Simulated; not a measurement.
# C2H5BFNS: molecular dynamics, part 2 of 2

The plan is to follow the molecule's vibrations and see whether its bonds hold. The start is relaxed first. Runs: 150 steps of 0.5 fs under a Langevin thermostat at 200 K; 150 steps of 0.5 fs at constant energy, with velocities drawn for 100 K. SMILES of the start: FC1(S)BNC1.

RKS CAM-B3LYP-D4/6-31G.

## Step 8: The output, continued: dynamics from the last frame of an earlier run

Output, continued, cut to the lines that bear on the results:

```text
md step    75: t =    37.50 fs  T =   127.5 K  F+E_penalty+E_count = -17867.75474454 eV  E_kin = 0.148304 eV  conserved = -17867.60644092 eV  (21 SCF iters)
[...]
md step    94: t =    47.00 fs  T =    89.0 K  F+E_penalty+E_count = -17867.70984694 eV  E_kin = 0.103593 eV  conserved = -17867.60625372 eV  (21 SCF iters)
[...]
md step   113: t =    56.50 fs  T =   128.7 K  F+E_penalty+E_count = -17867.75641294 eV  E_kin = 0.149667 eV  conserved = -17867.60674557 eV  (21 SCF iters)
[...]
md step   132: t =    66.00 fs  T =   102.0 K  F+E_penalty+E_count = -17867.72560941 eV  E_kin = 0.118669 eV  conserved = -17867.60694013 eV  (21 SCF iters)
[...]
md step   149: t =    74.50 fs  T =   123.5 K  F+E_penalty+E_count = -17867.75056265 eV  E_kin = 0.143663 eV  conserved = -17867.60689954 eV  (21 SCF iters)
[...]
Atom 2 at     1.665463    -1.208175     1.079284 Å, force    -0.585779     0.196666    -0.519889 eV/Å
Atom 3 at    -1.269646    -0.583203     0.285390 Å, force     1.176808    -0.534558     0.014771 eV/Å
Atom 4 at    -1.241866     0.762434     0.022791 Å, force    -0.033840     0.900535    -0.709021 eV/Å
Atom 5 at     0.188005     0.877831    -0.405416 Å, force    -0.285188    -0.635121     0.527436 eV/Å
Atom 6 at     2.707446    -0.626420     0.388097 Å, force    -0.053348    -0.054219     0.045573 eV/Å
Atom 7 at    -2.133931    -1.284398     0.597363 Å, force    -0.463910    -0.518065     0.257768 eV/Å
Atom 8 at    -1.955870     1.468849    -0.003238 Å, force     0.074366     0.320585     0.016101 eV/Å
Atom 9 at     0.751164     1.501073     0.280630 Å, force     0.277259     0.111790     0.058841 eV/Å
Atom 10 at     0.397484     1.151674    -1.441021 Å, force    -0.317419    -0.000564    -0.042368 eV/Å
Dipole moment:    -0.173031     0.775384    -0.066766 e Å
Checks for a lower state left out: stability, starts, cluster_reference, orbital_swaps, neighbouring_geometries, increment
```

Wall time 9.6 min (1 thread of Arm Neoverse V1, shared host); peak memory 0.16 GiB.

## Step 9: The trajectory

One step in 11; energies are changes from step 0:

```csv
time (fs),T (K),potential energy change (meV/atom),total energy change (meV/atom)
0.0,100,0.0,0.00
5.5,120,-2.2,-0.02
11.0,129,-3.1,-0.07
16.5,129,-3.2,-0.07
22.0,119,-2.0,-0.02
27.5,80,2.1,0.01
33.0,82,1.9,-0.05
38.5,149,-5.3,-0.11
44.0,117,-1.8,-0.06
49.5,98,0.2,-0.01
55.0,121,-2.2,-0.02
60.5,95,0.4,-0.09
66.0,102,-0.3,-0.09
71.5,95,0.5,-0.01
75.0,126,-2.9,-0.10
```

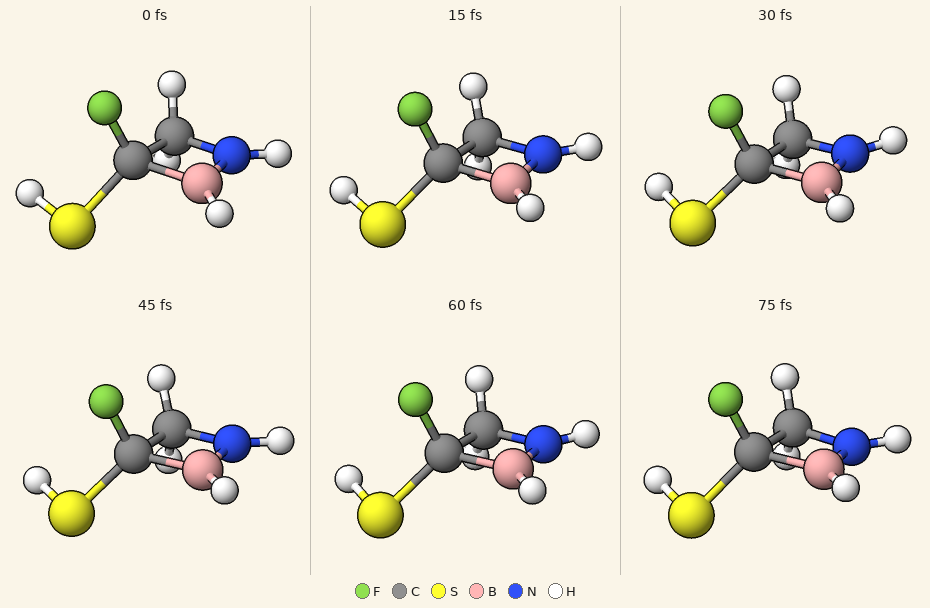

Six frames of the run, seen from a free direction. Sticks join atoms within a bonding distance in each frame.

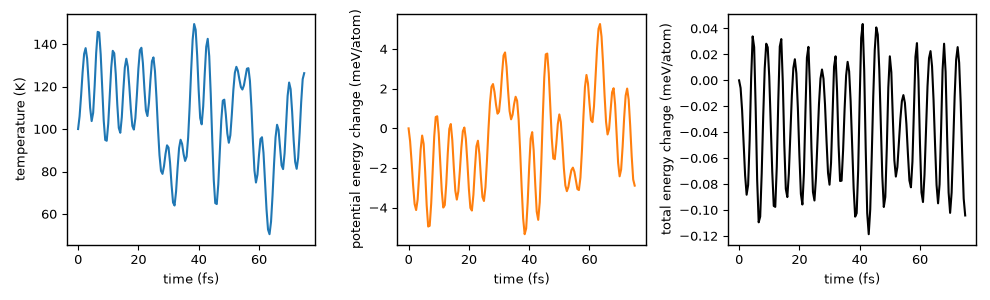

Traces against time; each panel has its own scale.

## Step 10: Snapshots as a file

Extended XYZ, with forces in eV/Å:

```xyz
11
time_fs=9.5 T=94 dE=0.0067
F     0.504   -1.340   -1.393   -0.069    0.015    0.381
C     0.337   -0.651   -0.135    0.342   -0.045   -0.377
S     1.629   -1.224    1.074   -0.152    0.049   -0.043
B    -1.174   -0.574    0.375   -1.640   -0.830    0.234
N    -1.288    0.755   -0.022    0.175    1.575   -0.014
C     0.169    0.864   -0.426   -0.431   -0.215    0.302
H     2.771   -0.838    0.407   -0.166    0.073   -0.094
H    -2.030   -1.298    0.836    0.636    0.261   -0.153
H    -1.981    1.546    0.004    1.147   -1.510   -0.035
H     0.760    1.471    0.236    0.173    0.533    0.347
H     0.347    1.131   -1.452   -0.015    0.093   -0.549
11
time_fs=19.0 T=105 dE=-0.0059
F     0.498   -1.340   -1.365   -0.040   -0.031    0.036
C     0.343   -0.654   -0.110   -0.405    0.246   -0.127
S     1.620   -1.220    1.051    0.680    0.078    0.058
B    -1.196   -0.579    0.367   -0.006   -0.437   -0.115
N    -1.262    0.754   -0.030   -1.208    0.602   -0.329
C     0.192    0.863   -0.405   -0.802   -0.131    0.448
H     2.697   -0.726    0.321   -0.196   -0.170    0.277
H    -1.977   -1.340    0.822   -0.094    0.050    0.014
H    -2.058    1.431   -0.112    1.572   -0.735    0.115
H     0.693    1.524    0.274    0.580    0.332    0.384
H     0.423    1.111   -1.421   -0.082    0.196   -0.761
11
time_fs=28.0 T=79 dE=0.0246
F     0.491   -1.341   -1.337   -0.030   -0.064   -0.372
C     0.330   -0.646   -0.096   -0.134   -0.060   -0.019
S     1.621   -1.216    1.035    0.372   -0.167    0.619
B    -1.226   -0.608    0.352    1.083    0.767   -0.432
N    -1.229    0.734   -0.046   -1.889    1.929   -0.099
C     0.193    0.883   -0.377   -0.036   -0.845   -0.250
H     2.644   -0.662    0.319    0.314    0.016   -0.010
H    -1.977   -1.348    0.814   -0.708   -0.445    0.207
H    -1.917    1.510   -0.201    0.826   -1.343    0.549
H     0.765    1.542    0.272   -0.038    0.063    0.161
H     0.358    1.116   -1.420    0.239    0.149   -0.353
11
time_fs=37.5 T=127 dE=-0.0325
F     0.482   -1.345   -1.323   -0.029   -0.158   -0.538
C     0.316   -0.644   -0.088    0.670   -0.386   -0.362
S     1.636   -1.214    1.031    0.075   -0.245    0.813
B    -1.227   -0.615    0.326   -0.258    0.953   -0.087
N    -1.237    0.744   -0.054   -1.504    1.092    0.438
C     0.195    0.871   -0.376    0.171    0.246   -0.076
H     2.691   -0.642    0.382    0.125    0.115   -0.179
H    -2.088   -1.314    0.731    0.086   -0.127    0.001
H    -1.929    1.524   -0.079    0.875   -1.147    0.032
H     0.769    1.520    0.306   -0.255   -0.192   -0.140
H     0.399    1.152   -1.415    0.043   -0.150    0.099
11
time_fs=47.0 T=89 dE=0.0124
F     0.472   -1.357   -1.334    0.149   -0.225   -0.546
C     0.334   -0.662   -0.101   -0.555    0.240    0.053
S     1.657   -1.217    1.045    0.217    0.096    0.194
B    -1.240   -0.568    0.296   -0.497   -1.707    0.457
N    -1.274    0.763   -0.039   -0.179    1.127   -0.157
C     0.195    0.856   -0.382    0.098    0.876    0.456
H     2.726   -0.610    0.395   -0.293   -0.138    0.097
H    -2.121   -1.334    0.630    0.589    0.449   -0.067
H    -2.001    1.487    0.037    0.931   -0.454   -0.377
H     0.713    1.494    0.363   -0.042   -0.262   -0.582
H     0.476    1.124   -1.419   -0.418   -0.002    0.471
11
time_fs=56.0 T=128 dE=-0.0337
F     0.469   -1.375   -1.364    0.112    0.252    0.244
C     0.323   -0.667   -0.112   -0.275    0.145   -0.031
S     1.676   -1.219    1.065   -0.507    0.206   -0.324
B    -1.252   -0.579    0.280   -0.387   -0.421    0.307
N    -1.281    0.789   -0.029    0.347    0.467    0.143
C     0.176    0.865   -0.362    0.501    0.641   -0.702
H     2.698   -0.593    0.385   -0.018   -0.060    0.046
H    -2.091   -1.363    0.622    0.213    0.299   -0.084
H    -1.927    1.591   -0.054    0.496   -1.004    0.083
H     0.786    1.508    0.311   -0.476   -0.338   -0.311
H     0.360    1.147   -1.423   -0.004   -0.188    0.628
11
time_fs=65.5 T=96 dE=0.0036
F     0.469   -1.384   -1.385    0.006    0.548    0.702
C     0.297   -0.664   -0.125    0.717   -0.293   -0.097
S     1.683   -1.217    1.080   -1.194    0.121   -0.438
B    -1.270   -0.599    0.276    0.710    1.202   -0.080
N    -1.244    0.794   -0.007   -1.159   -0.555    0.239
C     0.164    0.882   -0.368    0.858   -0.053   -0.805
H     2.680   -0.605    0.388    0.306    0.142   -0.177
H    -2.086   -1.341    0.627   -0.544   -0.371    0.137
H    -1.919    1.550   -0.116    0.276   -0.431    0.283
H     0.773    1.522    0.289   -0.161   -0.201   -0.156
H     0.311    1.157   -1.429    0.187   -0.109    0.393
11
time_fs=75.0 T=126 dE=-0.0317
F     0.471   -1.371   -1.380    0.204   -0.002   -0.003
C     0.312   -0.675   -0.143    0.007    0.215    0.354
S     1.665   -1.208    1.079   -0.586    0.197   -0.520
B    -1.270   -0.583    0.285    1.177   -0.535    0.015
N    -1.242    0.762    0.023   -0.034    0.900   -0.709
C     0.188    0.878   -0.405   -0.285   -0.635    0.527
H     2.707   -0.626    0.388   -0.053   -0.054    0.046
H    -2.134   -1.284    0.597   -0.464   -0.518    0.258
H    -1.956    1.469   -0.003    0.074    0.321    0.016
H     0.751    1.501    0.281    0.277    0.112    0.059
H     0.398    1.152   -1.441   -0.317   -0.001   -0.042
```

Reading of run 2. The temperature starts at 100 K and averages 103 K in the second half, where it ranges from 50 to 149 K. The total energy strays from its start by at most 0.12 meV/atom, 1.1 % of the mean kinetic energy, which is good for a step of 0.5 fs. The bonds all hold.

## Step 11: Outcome

What follows sums up all 2 parts.

```
                                 quantity                                    value
                  relaxation of the start                 10 moves, 1.483 eV lower
                            run 1: length                      150 steps of 0.5 fs
  run 1: temperature, first and last step                            182 and 220 K
          run 1: temperature, second half            mean 172 K, from 107 to 226 K
     run 1: potential energy, second half  +15 meV/atom from this run's first step
            run 1: bonds formed or broken                                        0
                            run 2: length                      150 steps of 0.5 fs
  run 2: temperature, first and last step                            100 and 126 K
          run 2: temperature, second half             mean 103 K, from 50 to 149 K
     run 2: potential energy, second half   -0 meV/atom from this run's first step
run 2: largest change of the total energy                            0.12 meV/atom
            run 2: bonds formed or broken                                        0
```

Mean temperatures of the second halves: 172 K, 103 K. No bond formed or broke in any run. Averages from a run of 75 fs with 11 atoms are rough. The nuclei move classically, without zero-point motion, which matters most for hydrogen. In so small a basis the energies are only a sketch.
